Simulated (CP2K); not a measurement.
# O 1s spectrum of anisole

The O K edge of one free molecule of anisole (C₇H₈O), computed by linear-response time-dependent DFT in CP2K (PBE with 45 % exact exchange, aug-cc-pVDZ basis) at a relaxed geometry; the core level is corrected by the GW2X method. Each line is drawn as a Gaussian of 0.4 eV full width. The dashed line marks the ionisation threshold.

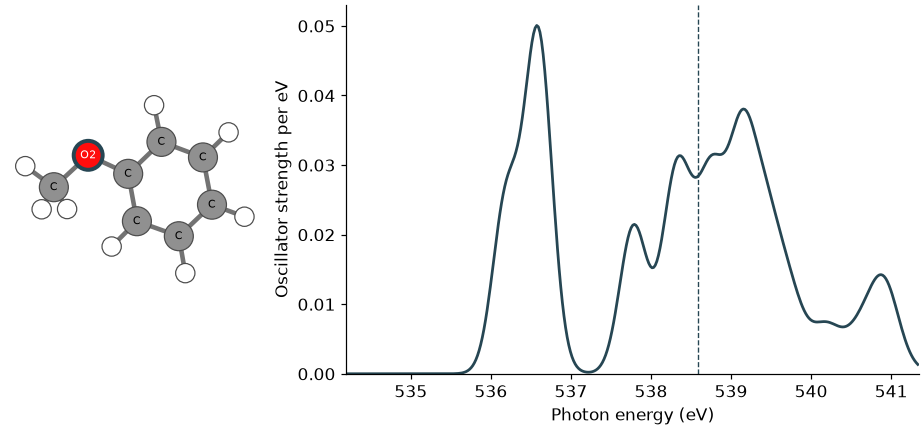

The first maximum lies at 536.6 eV, 2.0 eV below the threshold at 538.6 eV. Vibrations and relativity are left out; lines and thresholds can be off by up to about 3 eV. Above the threshold the continuum is cut into single lines by the finite basis, so their positions mean little.

Cost of the run (CP2K, core-level spectrum, PBEh(45%), all-electron, C7H8O, 16 atoms, basis aug-cc-pVDZ): 48 s of wall time on 2 threads of Arm Neoverse V2, shared host.
